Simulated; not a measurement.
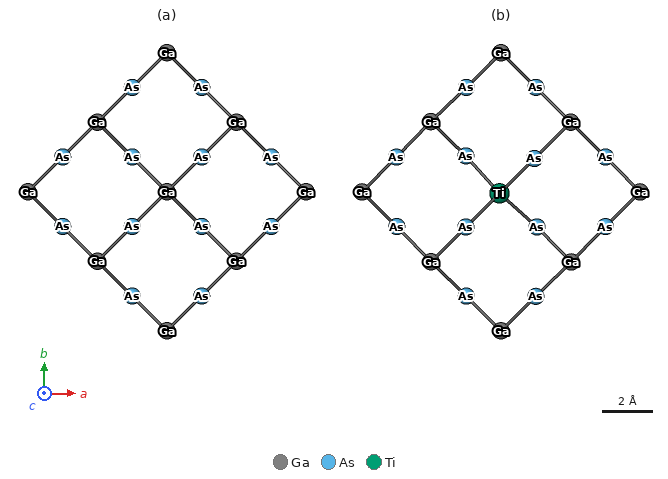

Left: perfect GaAs. Right: the same region with one point defect, after relaxing the atoms in a supercell of 64 sites. Style: ball-and-stick. Shown: the atoms within 6.0 Å of one point, in a slice 4.2 Å thick across the line of sight, along the c axis.

Method: DFT, PBEsol, PAW, plane waves. Set-up: plane-wave cutoff 420 eV; k-point mesh 1 × 1 × 1; mesh shifted by (0.25, 0.25, 0.25); collinear spin. Fermi-Dirac smearing of 0.01 eV. A uniform background neutralises the charged cell. The axes drawn are those of the host's conventional cell.

Question: Which defect is it?

Answer: A gallium atom is replaced by titanium.

The charge state of the cell is +1.

Question: How does the lattice respond?

Answer: In the host the Ga atom has 4 As at 2.45 Å; the Ti atom ends with 4 As at 2.46 Å. Of the host's atoms, an arsenic atom moves furthest from its site, by 0.10 Å. The Ti atom itself moves 0.11 Å from where it was put. The cell ends without a net magnetic moment.

Limits of the set-up: the cell is charged, on a uniform background, and energies carry no finite-size correction.

A run of the PBEsol relaxation behind this (64 atoms in its input) took 10 s of wall time on one NVIDIA H100 GPU, with 11 threads of AMD EPYC 7R13. Launch command: `dft run in.yaml --threads 11 --pin off --max-ram 112100MiB --runs-dir r --events-out ev --progress --plain --backend cuda --devices 0, --max-vram 75GiB`. The machine was shared, and the program was a development build.
